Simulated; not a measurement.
# 73SiO₂–27K₂O (mol %) glass: how the network is joined

A 73SiO₂–27K₂O (mol %) glass at 2.31 g/cm³. 90 atoms were held at 4000 K as a melt, then quenched to 300 K at 50 K/ps, with the pair potential of Pedone and co-workers (2006); the structure is a snapshot at 300 K.

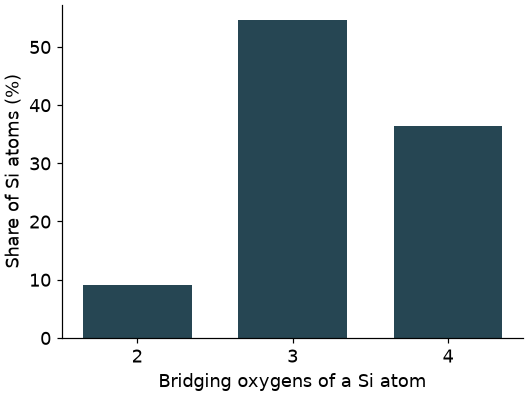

All 22 Si atoms have four oxygen neighbours. Bonds to K aren't counted here. An oxygen bridges where it is bound to two or more Si atoms: 36 of the 52 oxygens do, 16 hang on one such atom. On average a Si atom has 3.27 bridging oxygens. The composition alone fixes this mean: with 52 oxygens for 22 fourfold Si atoms and no oxygen left over, it has to be 8 − 2 × 52/22 = 3.27. The spread about it is the melt's doing. Neighbouring units (each a Si atom with its oxygens) share one corner each, never an edge.

Unless a measurement is named, the values are calculated.

Measured cost: 24 s on 4 threads of Arm Neoverse V1, shared host (SCF, PBE, K8Si11O26, 90 atoms, k-mesh 1×1×1, cutoff 420 eV).
